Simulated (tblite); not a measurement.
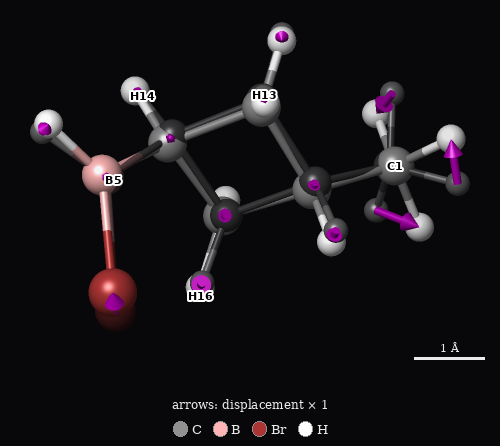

This is a relaxation of C5H10BBr. The starting structure is drawn faded, the final one solid; purple arrows show the displacements, at their true length. The two geometries are superimposed by the best rigid fit.

The picture is a ball-and-stick view, seen from a free direction.

These are results of GFN2-xTB geometry optimisation, gas phase in tblite, not measurements. 

Atoms of which element are displaced furthest, and by how much?

Hydrogen: up to 0.77 Å, against 0.44 Å for bromine.

What happened in the run?

The energy falls by 1.006 eV in 68 geometry steps. The atom that moves furthest after the best rigid fit is an H atom (0.77 Å). Largest moves by element: H 0.77 Å, Br 0.44 Å, C 0.20 Å, B 0.08 Å. Some distances before and after: Br–H 2.224 → 2.882 Å, B–Br 1.985 → 1.863 Å, C–C 1.497 → 1.565 Å, C–C 1.501 → 1.538 Å. Bond angles that change, for instance: B–C–C 108.2° → 119.6°, H–C–H 115.6° → 108.5°, C–C–H 109.7° → 115.7°. Among other motions, torsion angles change about C–C by about 40°.

Time and hardware: the GFN2-xTB geometry optimisation behind this (17 atoms in its input) took 0.75 s of wall time on one thread of Arm Neoverse N1, with a peak memory of 0.18 GiB. The host was shared with other jobs, which can slow a run.
